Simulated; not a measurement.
# RbCu2Au: what a guessed cell relaxes into, part 3 of 3

Where does this trial cell of RbCu2Au go when cell and atoms are let free?

DFT PBE, scalar-relativistic, plane waves, PAW. The steps go on from the part before.

**4. Relaxation on the finer mesh**

The end of the coarse run is made exact in the group found at a tolerance of 0.06 Å and reduced to its primitive cell.

input.yaml

```yaml
crystal:
  lattice:
    - [3.7563909987, 0.0, 0.0]
    - [-1.8781954994, 3.2531300314, 0.0]
    - [0.0, 0.0, 8.0370033761]
  atoms:
    - { symbol: Rb, position: [0.0, 0.0, 0.9949566979] }
    - { symbol: Cu, position: [0.6666666667, 0.3333333333, 0.5177081066] }
    - { symbol: Cu, position: [0.3333333333, 0.6666666667, 0.6575958429] }
    - { symbol: Au, position: [0.3333333333, 0.6666666667, 0.3297393526] }
basis:
  ecutwfc: 420
kpoints:
  mp_grid: { grid: [12, 12, 6] }
hamiltonian:
  xc: pbe
scf:
  occupations: { method: gaussian, width: 0.1 }
output:
  forces: true
  stress: true
  eigenvalues: true
relax:
  adjacent_minimum: "off"
  f_tol: 0.01
  max_steps: 80
  cell: { stress_tol: 0.05 }
```

Launch:

```
dft run input.yaml --threads 1 --pin off --max-ram 2560MiB --backend cpu --events-out ev --progress --plain --runs-dir out
```

The program printed:

```text
Warning: RAYON_NUM_THREADS=1 ignored (pool sized by the plan → 1); use --threads N
Engine: dft, aarch64-unknown-linux-gnu
Pseudopotentials: kind: paw
Pseudopotential: Rb, paw, valence charge 9, recommended cutoff 420 eV (normal), Rb.paw
Pseudopotential: Cu, paw, valence charge 19, recommended cutoff 420 eV (normal), Cu.paw
Pseudopotential: Au, paw, valence charge 19, recommended cutoff 420 eV (normal), Au.paw
Functional definition: PBE
  parameter kappa = 0.804
  parameter beta = 0.06672455060314922
  exchange = pbe_x(kappa = kappa, mu = beta*pi^2/3)
  correlation = pbe_c(beta = beta)
Crystal: 4 atoms, lattice volume = 98.212 Å³
Basis set: ecut = 420 eV, 1971 PW (Γ), exchange–correlation on 54×54×108 points (8 copies of the dense FFT grid, shifted against one another)
Bands: 40, of which v1, the nominal top of the filled ones, is band 33 counted from 1 (32 counted from 0)
Symmetry: 6 space group operations
Space group: P3m1 (ITA 156), of the structure as read, at distance tolerance 4.6e-5 Å
k-points: 100 of 864 (time reversal used)
Non-local potential: Rb, projectors of the file, l = 0: 3, l = 1: 2, l = 2: 2
Non-local potential: Cu, projectors of the file, l = 0: 3, l = 1: 2, l = 2: 3, l = 3: 1
Non-local potential: Au, projectors of the file, l = 0: 3, l = 1: 2, l = 2: 2, l = 3: 1
PAW form: soft (Blöchl's): semilocal exchange-correlation on the pseudo side does not see the compensation charge
PAW one-centre angular grid: Rb, 110 points (default); XC on 64 Gauss nodes
PAW one-centre angular grid: Cu, 590 points (default); XC on 64 Gauss nodes
PAW one-centre angular grid: Au, 590 points (default); XC on 64 Gauss nodes
Initial density: superposition of atomic densities (neutral atoms: chi_scale 0, normalization atom), corrected by the library's trained network
Initial wavefunctions: pseudopotential atomic-orbital guess
Functional: x = pbe(κ = 0.804, μ = 0.2195149727645171), c = pbe(β = 0.06672455060314922)
SCF iter   1: F=—  HF=-29665.424137 eV  |F-HF|=—  |Δ(HF+E_count)|=         —  Δρ=2.61e-3  dr2=2.97e-2  ethr=1.77e-3  ⟨swp⟩=6.8  Hψ=16650  notcnv=0  defer=14
preconditioner: auto → LDOS  [metal: Δε(μ)=0.009 eV  Ē_g=7.803 eV  σ=0.100 eV  W_gap=0.05  n_scr=36 (ndim 8)  ℏωp=23.7 eV  f_vac=0.062  D(μ)=2.06/eV (n_scr^D=10)  β→1.0]
SCF iter   2: F=—  HF=-29665.424167 eV  |F-HF|=—  |Δ(HF+E_count)|=   2.95e-5  Δρ=3.36e-3  dr2=1.14e-2  ethr=4.51e-5  ⟨swp⟩=2.1  Hψ=6617  notcnv=0  defer=24
SCF iter   3: F=—  HF=-29665.422978 eV  |F-HF|=—  |Δ(HF+E_count)|=   1.19e-3  Δρ=3.00e-3  dr2=6.08e-3  ethr=1.72e-5  ⟨swp⟩=2.1  Hψ=6433  notcnv=0  defer=24
SCF iter   4: F=—  HF=-29665.422034 eV  |F-HF|=—  |Δ(HF+E_count)|=   9.44e-4  Δρ=7.30e-4  dr2=8.94e-4  ethr=9.22e-6  ⟨swp⟩=2.0  Hψ=4914  notcnv=0  defer=24
SCF iter   5: F=—  HF=-29665.421934 eV  |F-HF|=—  |Δ(HF+E_count)|=   1.00e-4  Δρ=3.40e-4  dr2=9.42e-5  ethr=1.36e-6  ⟨swp⟩=2.0  Hψ=5394  notcnv=0  defer=24
SCF iter   6: F=—  HF=-29665.421930 eV  |F-HF|=—  |Δ(HF+E_count)|=   3.44e-6  Δρ=1.76e-4  dr2=2.26e-5  ethr=1.43e-7  ⟨swp⟩=2.0  Hψ=5471  notcnv=0  defer=24
SCF iter   7: F=—  HF=-29665.421930 eV  |F-HF|=—  |Δ(HF+E_count)|=   1.44e-7  Δρ=3.55e-5  dr2=1.03e-6  ethr=3.42e-8  ⟨swp⟩=2.0  Hψ=4901  notcnv=0  defer=24
SCF iter   8: F=-29665.421932 eV  HF=-29665.421932 eV  |F-HF|=4.48e-8  |Δ(HF+E_count)|=   1.23e-6  Δρ=9.65e-6  dr2=7.70e-8  ethr=1.52e-10  ⟨swp⟩=8.5  Hψ=19448  notcnv=0
SCF 1 converged in 8 iterations: F = -29665.421932 eV  dr2 = 7.70e-8
relax step   1: F+E_penalty+E_count = -29665.42193156 eV  Δ(F+E_penalty+E_count) = +0.000e0 eV  max|allowed force component| = 7.786e-2 eV/Å  Δτ_max = 0.0000 Å  P = -0.166 GPa  Ω = 98.212 Å³  (8 SCF iters, dr2 threshold 1.00e-7 eV, accepted)
Crystal: 4 atoms, lattice volume = 98.033 Å³
Basis set: ecut = 420 eV, 1959 PW (Γ), exchange–correlation on 54×54×108 points (8 copies of the dense FFT grid, shifted against one another)
Initial density: handed on by an earlier stage of this run
Initial wavefunctions: those handed on with the density
iter 1 solved again at ethr=1.11e-6 eV; its pass at ethr=3.10e-3 eV (dr2=7.33e-4 eV) is discarded
SCF iter   1: F=—  HF=-29665.431625 eV  |F-HF|=—  |Δ(HF+E_count)|=         —  Δρ=8.18e-4  dr2=6.80e-4  ethr=1.11e-6  ⟨swp⟩=2.7  Hψ=21389  notcnv=0
preconditioner: auto → LDOS  [metal: Δε(μ)=0.002 eV  Ē_g=7.800 eV  σ=0.100 eV  W_gap=0.01  n_scr=36 (ndim 8)  ℏωp=23.7 eV  f_vac=0.068  D(μ)=2.14/eV (n_scr^D=10)  β→1.0]
SCF iter   2: F=—  HF=-29665.431598 eV  |F-HF|=—  |Δ(HF+E_count)|=   2.70e-5  Δρ=7.84e-4  dr2=3.90e-4  ethr=1.03e-6  ⟨swp⟩=2.0  Hψ=6409  notcnv=0
SCF iter   3: F=—  HF=-29665.431585 eV  |F-HF|=—  |Δ(HF+E_count)|=   1.35e-5  Δρ=8.33e-4  dr2=4.08e-4  ethr=5.90e-7  ⟨swp⟩=2.0  Hψ=7309  notcnv=0
SCF iter   4: F=—  HF=-29665.431503 eV  |F-HF|=—  |Δ(HF+E_count)|=   8.17e-5  Δρ=1.27e-4  dr2=1.63e-5  ethr=5.90e-7  ⟨swp⟩=2.0  Hψ=5320  notcnv=0
SCF iter   5: F=—  HF=-29665.431502 eV  |F-HF|=—  |Δ(HF+E_count)|=   9.71e-7  Δρ=8.38e-5  dr2=4.61e-6  ethr=2.47e-8  ⟨swp⟩=2.0  Hψ=5705  notcnv=0
SCF iter   6: F=—  HF=-29665.431501 eV  |F-HF|=—  |Δ(HF+E_count)|=   7.05e-7  Δρ=1.89e-5  dr2=4.79e-7  ethr=6.98e-9  ⟨swp⟩=2.0  Hψ=5148  notcnv=0
SCF iter   7: F=-29665.431501 eV  HF=-29665.431501 eV  |F-HF|=3.91e-8  |Δ(HF+E_count)|=   1.22e-8  Δρ=7.53e-6  dr2=6.92e-8  ethr=6.06e-10  ⟨swp⟩=5.0  Hψ=14868  notcnv=0
SCF 2 converged in 7 iterations: F = -29665.431501 eV  dr2 = 6.92e-8
relax step   2: F+E_penalty+E_count = -29665.43150108 eV  Δ(F+E_penalty+E_count) = -9.570e-3 eV  max|allowed force component| = 3.397e-2 eV/Å  Δτ_max = 0.0017 Å  P = +0.067 GPa  Ω = 98.033 Å³  energy of the carried Pulay correction = +4.463e-5 eV  (7 SCF iters, dr2 threshold 4.00e-7 eV, accepted)
Crystal: 4 atoms, lattice volume = 98.986 Å³
Basis set: ecut = 420 eV, 1921 PW (Γ), exchange–correlation on 54×54×108 points (8 copies of the dense FFT grid, shifted against one another)
iter 1 solved again at ethr=2.67e-5 eV; its pass at ethr=3.10e-3 eV (dr2=1.76e-2 eV) is discarded
SCF iter   1: F=—  HF=-29665.443167 eV  |F-HF|=—  |Δ(HF+E_count)|=         —  Δρ=3.04e-3  dr2=1.75e-2  ethr=2.67e-5  ⟨swp⟩=2.1  Hψ=22228  notcnv=0
preconditioner: auto → LDOS  [metal: Δε(μ)=0.036 eV  Ē_g=7.833 eV  σ=0.100 eV  W_gap=0.20  n_scr=36 (ndim 8)  ℏωp=23.6 eV  f_vac=0.071  D(μ)=1.82/eV (n_scr^D=4)  β→1.0]
SCF iter   2: F=—  HF=-29665.444036 eV  |F-HF|=—  |Δ(HF+E_count)|=   8.69e-4  Δρ=4.01e-3  dr2=2.09e-2  ethr=2.65e-5  ⟨swp⟩=2.0  Hψ=6714  notcnv=0
SCF iter   3: F=—  HF=-29665.439944 eV  |F-HF|=—  |Δ(HF+E_count)|=   4.09e-3  Δρ=8.89e-4  dr2=6.93e-4  ethr=2.65e-5  ⟨swp⟩=2.0  Hψ=5696  notcnv=0
SCF iter   4: F=—  HF=-29665.439900 eV  |F-HF|=—  |Δ(HF+E_count)|=   4.34e-5  Δρ=6.53e-4  dr2=3.27e-4  ethr=1.05e-6  ⟨swp⟩=2.0  Hψ=6669  notcnv=0
SCF iter   5: F=—  HF=-29665.439840 eV  |F-HF|=—  |Δ(HF+E_count)|=   6.02e-5  Δρ=1.66e-4  dr2=2.80e-5  ethr=4.95e-7  ⟨swp⟩=2.0  Hψ=5552  notcnv=0
SCF iter   6: F=—  HF=-29665.439841 eV  |F-HF|=—  |Δ(HF+E_count)|=   9.69e-7  Δρ=1.35e-4  dr2=1.14e-5  ethr=4.24e-8  ⟨swp⟩=2.0  Hψ=6877  notcnv=0
SCF iter   7: F=—  HF=-29665.439840 eV  |F-HF|=—  |Δ(HF+E_count)|=   1.03e-6  Δρ=3.43e-5  dr2=8.51e-7  ethr=1.73e-8  ⟨swp⟩=2.0  Hψ=5085  notcnv=0
SCF iter   8: F=-29665.439840 eV  HF=-29665.439840 eV  |F-HF|=7.72e-8  |Δ(HF+E_count)|=   1.44e-7  Δρ=1.35e-5  dr2=1.48e-7  ethr=6.06e-10  ⟨swp⟩=7.1  Hψ=17906  notcnv=0
SCF 3 converged in 8 iterations: F = -29665.439840 eV  dr2 = 1.48e-7
relax step   3: F+E_penalty+E_count = -29665.43984026 eV  Δ(F+E_penalty+E_count) = -8.339e-3 eV  max|allowed force component| = 2.221e-2 eV/Å  Δτ_max = 0.0241 Å  P = +0.023 GPa  Ω = 98.986 Å³  energy of the carried Pulay correction = -1.918e-4 eV  (8 SCF iters, dr2 threshold 4.00e-7 eV, accepted)
[... 13 lines left out ...]
relax step   4: F+E_penalty+E_count = -29665.43984610 eV  Δ(F+E_penalty+E_count) = -5.844e-6 eV  max|allowed force component| = 5.746e-2 eV/Å  Δτ_max = 0.0099 Å  P = +0.100 GPa  Ω = 99.110 Å³  energy of the carried Pulay correction = -2.224e-4 eV  (8 SCF iters, dr2 threshold 3.26e-8 eV, accepted)
[... 11 lines left out ...]
relax step   5: F+E_penalty+E_count = -29665.43985389 eV  Δ(F+E_penalty+E_count) = -7.783e-6 eV  max|allowed force component| = 2.849e-2 eV/Å  Δτ_max = 0.0070 Å  P = -0.079 GPa  Ω = 99.393 Å³  energy of the carried Pulay correction = -2.921e-4 eV  (7 SCF iters, dr2 threshold 2.06e-7 eV, accepted)
[... 12 lines left out ...]
relax step   6: F+E_penalty+E_count = -29665.44013520 eV  Δ(F+E_penalty+E_count) = -2.813e-4 eV  max|allowed force component| = 3.249e-3 eV/Å  Δτ_max = 0.0081 Å  P = +0.000 GPa  Ω = 99.133 Å³  energy of the carried Pulay correction = -2.282e-4 eV  (8 SCF iters, dr2 threshold 5.07e-8 eV, accepted)
Initial wavefunctions: pseudopotential atomic-orbital guess (no wavefunctions were taken with the density)
iter 1 solved again at ethr=8.34e-7 eV; its pass at ethr=3.10e-3 eV (dr2=5.51e-4 eV) is discarded
SCF iter   1: F=—  HF=-29665.437919 eV  |F-HF|=—  |Δ(HF+E_count)|=         —  Δρ=3.76e-4  dr2=4.24e-6  ethr=8.34e-7  ⟨swp⟩=3.0  Hψ=25671  notcnv=0
preconditioner: auto → LDOS  [metal: Δε(μ)=0.038 eV  Ē_g=7.792 eV  σ=0.100 eV  W_gap=0.21  n_scr=36 (ndim 8)  ℏωp=23.6 eV  f_vac=0.072  D(μ)=1.92/eV (n_scr^D=4)  β→1.0]
SCF iter   2: F=—  HF=-29665.440209 eV  |F-HF|=—  |Δ(HF+E_count)|=   2.29e-3  Δρ=5.19e-5  dr2=2.87e-6  ethr=6.43e-9  ⟨swp⟩=2.0  Hψ=6371  notcnv=0
SCF iter   3: F=—  HF=-29665.440208 eV  |F-HF|=—  |Δ(HF+E_count)|=   2.64e-7  Δρ=7.64e-5  dr2=3.36e-6  ethr=4.35e-9  ⟨swp⟩=2.0  Hψ=7209  notcnv=0
SCF iter   4: F=—  HF=-29665.440208 eV  |F-HF|=—  |Δ(HF+E_count)|=   1.99e-7  Δρ=7.76e-6  dr2=5.98e-8  ethr=4.35e-9  ⟨swp⟩=2.0  Hψ=5108  notcnv=0
SCF iter   5: F=—  HF=-29665.440208 eV  |F-HF|=—  |Δ(HF+E_count)|=   1.37e-7  Δρ=4.23e-6  dr2=3.70e-8  ethr=9.05e-11  ⟨swp⟩=2.0  Hψ=6409  notcnv=0
SCF iter   6: F=—  HF=-29665.440208 eV  |F-HF|=—  |Δ(HF+E_count)|=   1.23e-8  Δρ=3.41e-6  dr2=1.35e-8  ethr=5.61e-11  ⟨swp⟩=2.0  Hψ=5390  notcnv=0
SCF iter   7: F=—  HF=-29665.440208 eV  |F-HF|=—  |Δ(HF+E_count)|=  1.46e-10  Δρ=1.05e-6  dr2=8.97e-10  ethr=2.05e-11  ⟨swp⟩=2.0  Hψ=5241  notcnv=0
SCF iter   8: F=—  HF=-29665.440208 eV  |F-HF|=—  |Δ(HF+E_count)|=  4.00e-10  Δρ=4.10e-7  dr2=1.58e-10  ethr=1.36e-12  ⟨swp⟩=2.1  Hψ=5509  notcnv=0
SCF iter   9: F=-29665.440208 eV  HF=-29665.440208 eV  |F-HF|=3.64e-12  |Δ(HF+E_count)|=  9.09e-11  Δρ=1.23e-7  dr2=1.53e-11  ethr=1.00e-12  ⟨swp⟩=4.3  Hψ=13117  notcnv=0
SCF 7 converged in 9 iterations: F = -29665.440208 eV  dr2 = 1.53e-11
relax step   7: F+E_penalty+E_count = -29665.44020834 eV  Δ(F+E_penalty+E_count) = -7.314e-5 eV  max|allowed force component| = 3.470e-3 eV/Å  Δτ_max = 0.0000 Å  P = -0.004 GPa  Ω = 99.133 Å³  stress off target by 9.52e-3 GPa  SCF on the basis re-selected at this cell (its energy is not comparable with the rows above)  (9 SCF iters)
basis re-selected at this cell: Δ(F+E_penalty+E_count) = -7.314e-5 eV, ΔP = -0.004 GPa vs the last step (what re-selecting the basis moved, of the pressure what is left beyond the Pulay correction that the steps carried, after the strain that the cell walked since its last selection, with what the two solves' SCF thresholds leave and, on support functions, any second-order correction that the steps lacked; it is no measure of the basis error at this ecutwfc). This SCF's stress stands 9.52e-3 GPa from its target on what of the cell is left free (relax.cell.stress_tol is 5.00e-2 GPa) and its largest allowed force component is 3.47e-3 eV/Å (relax.f_tol is 1.00e-2 eV/Å): within both
SCF converged after 9 iterations
Free energy (F): -29665.440208 eV
Harris-Foulkes:  -29665.440208 eV  (|F-HF|=3.64e-12)
Internal energy: -29665.430583 eV  (E = F + TS)
E sigma→0 (E₀):  -29665.435396 eV
Entropy (-TS):   -0.009625 eV (-2.406 meV/atom)
Fermi energy:    9.086146 eV
--- Per-component energies (eV) ---
  E_band       = -1442.357537
  E_kinetic    = 1398.132399
  E_local      = -17515.816560  (includes V_loc(G=0)·N_el)
  E_nonlocal   = 1037.017736
  E_hartree    = 7799.288297
  E_xc         = -534.220912
  E_vxc        = -638.323292  (∫ρ·V_xc dr)
  E_paw        = -15660.714887  (= ΣΔE_a)
  E_vpaw       = -1321.946072  (= ΣTr[D̂ρ^β])
  E_aug_tail   = 0.002004  (compensation charges beyond the density's cutoff)
  E_ewald      = -6189.118661
  E_smearing   = -0.009625  (= −TS)
  E_closure    = -0.000000  (closes the sum)
  Σ components = -29665.440208   (vs F -29665.440208, Δ=0.00e0)
--- Forces (eV/Å), atoms counted from 1 ---
  atom   1  Rb     0.00000000     0.00000000    -0.00026567
  atom   2  Cu     0.00000000    -0.00000000     0.00226855
  atom   3  Cu     0.00000000     0.00000000     0.00146527
  atom   4  Au    -0.00000000     0.00000000    -0.00347104
  max |Σ_I F_I| component: 2.88e-6 eV/Å
--- Stress (GPa, compression-positive) ---
       -0.009518      -0.000000      -0.000000
       -0.000000      -0.009518       0.000000
       -0.000000      -0.000000       0.008359
  P = ⅓ Tr σ = -0.0036 GPa (-0.036 kbar)
--- Band table (eV; the first three rows and the last of 100) ---
  k-point 0: bands = ["-102.8139", "-102.7594", "-95.7276", "-60.2088", "-60.2088", "-60.2028", "-60.1858", "-60.1214", "-60.1214", "-47.2565", "-47.1272", "-47.1272", "-18.8232", "-2.9209", "-2.6135", "-2.6135", "2.6705", "4.7326", "5.1265", "5.1265", "5.4543", "5.4543", "6.1340", "6.5208", "6.5208", "6.9269", "6.9791", "6.9791", "7.6242", "7.6242", "7.8456", "7.8752", "7.8752", "8.5783", "12.8482", "14.2975", "14.2975", "16.1110", "16.7148", "16.7148"]
  k-point 1: bands = ["-102.8139", "-102.7594", "-95.7276", "-60.2088", "-60.2088", "-60.2028", "-60.1858", "-60.1214", "-60.1214", "-47.2565", "-47.1272", "-47.1272", "-18.8232", "-2.9232", "-2.6135", "-2.6135", "2.7167", "4.7283", "5.1264", "5.1264", "5.4549", "5.4549", "6.0074", "6.5199", "6.5199", "6.9442", "6.9770", "6.9770", "7.5351", "7.6246", "7.6246", "7.8771", "7.8771", "9.1428", "12.6108", "14.3359", "14.3359", "16.1119", "16.5060", "16.5060"]
  k-point 2: bands = ["-102.8139", "-102.7594", "-95.7276", "-60.2088", "-60.2088", "-60.2028", "-60.1858", "-60.1214", "-60.1214", "-47.2565", "-47.1272", "-47.1272", "-18.8231", "-2.9277", "-2.6135", "-2.6135", "2.8174", "4.7147", "5.1263", "5.1263", "5.4562", "5.4562", "5.7550", "6.5182", "6.5182", "6.9727", "6.9727", "6.9858", "7.2619", "7.6256", "7.6256", "7.8811", "7.8811", "10.0832", "11.9683", "14.4226", "14.4226", "16.1253", "16.2047", "16.2047"]
  k-point 99: bands = ["-102.8133", "-102.7600", "-95.7275", "-60.2204", "-60.2122", "-60.1961", "-60.1801", "-60.1226", "-60.1183", "-47.2561", "-47.1297", "-47.1297", "-18.7224", "-3.2357", "-3.2074", "-2.7032", "4.5400", "4.7695", "5.1181", "5.5513", "5.5517", "6.2652", "6.5204", "6.6493", "6.7881", "6.8693", "6.8860", "7.2091", "7.5204", "7.5408", "7.8184", "7.9942", "9.0091", "9.9526", "10.2468", "11.4026", "11.7485", "12.6897", "14.1513", "14.2274"]
--- Relaxed structure (6 steps of the walk, 6 accepted, 1 SCFs on fresh bases) ---
  F+E_penalty+E_count = -29665.44020834 eV   max|allowed force component| = 3.470e-3 eV/Å   (the final SCF, on the basis selected at the relaxed cell)
  cell:  # Å, volume = 99.1334 Å³
    - [3.838861078198381, 2.9501290298113905e-11, -4.1791867055705e-18]
    - [-1.9194305391247395, 3.3245512153043686, 2.7861244703720998e-18]
    - [-8.941597845859648e-18, 1.7208113076725504e-18, 7.767556001955268]
  atoms:
    - { symbol: Rb, position: [-1.8820227193182682e-17, -2.3050518818142087e-17, 0.9932257822760148] }
    - { symbol: Cu, position: [0.6666666666666666, 0.33333333333333326, 0.5198417883447692] }
    - { symbol: Cu, position: [0.33333333333333326, 0.6666666666666665, 0.6575672753987557] }
    - { symbol: Au, position: [0.33333333333333326, 0.6666666666666665, 0.32936515398045974] }
```

Wall time 5.2 min (1 thread of Arm Neoverse V1, shared host); peak memory 0.64 GiB.

Relaxation path:

```
step  energy from step 1 (eV/cell)  largest force component (eV/Å)  pressure (GPa)  volume (Å³)
   1                        0.0000                          0.0779           -0.17        98.21
   2                       -0.0096                          0.0340            0.07        98.03
   3                       -0.0179                          0.0222            0.02        98.99
   4                       -0.0179                          0.0575            0.10        99.11
   5                       -0.0179                          0.0285           -0.08        99.39
   6                       -0.0182                          0.0032            0.00        99.13
   7                       -0.0183                          0.0035            0.00        99.13
```

Step 1 is the start. Step 7 repeats the geometry before it on a plane-wave basis chosen anew for that cell, so its energy need not be comparable with the rows above.

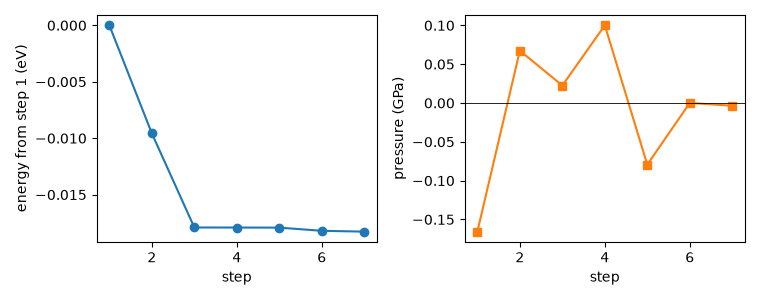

Energy and pressure along the relaxation.

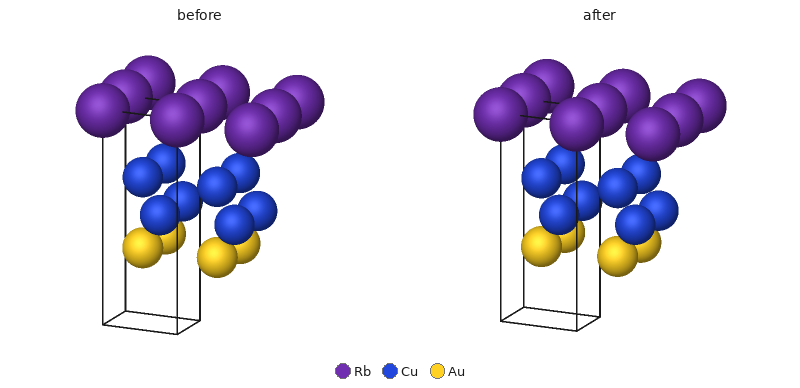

Before and after, at one scale.

|  | before | after | change |
| --- | --- | --- | --- |
| a (Å) | 3.756 | 3.839 | +2.2 % |
| b (Å) | 3.756 | 3.839 | +2.2 % |
| c (Å) | 8.037 | 7.768 | -3.4 % |
| volume (Å³/atom) | 24.55 | 24.78 | +0.9 % |
| shortest distance (Å) | 2.443 | 2.461 | +0.7 % |
| space group (0.01 Å) | P3m1 | P3m1 | same |

The run keeps the 6 symmetry operations of the start, so it could not have lowered the symmetry.

**5. Outcome**

What follows sums up all 3 parts. Changes of volume or cell count from the first structure of part 1.

```
                              quantity                                                                       value
symmetry at the end (tolerance 0.05 Å)                                                  space group P3m1 (No. 156)
                     conventional cell  a = 3.839 Å, b = 3.839 Å, c = 7.768 Å, α = 90.00°, β = 90.00°, γ = 120.00°
                                volume                                                               24.78 Å³/atom
              energy over the elements                                                               +0.40 eV/atom
                       gap on the mesh                                                                none (metal)
```

In words: The space group P3m1 (No. 156) is kept, and the volume per atom shrinks by 23.5 % from the first guess. With a positive formation energy it can't be a ground state. No finished test with a distortion of lower symmetry is shown, so the end may be a saddle point. The runs treat Au without spin-orbit coupling.
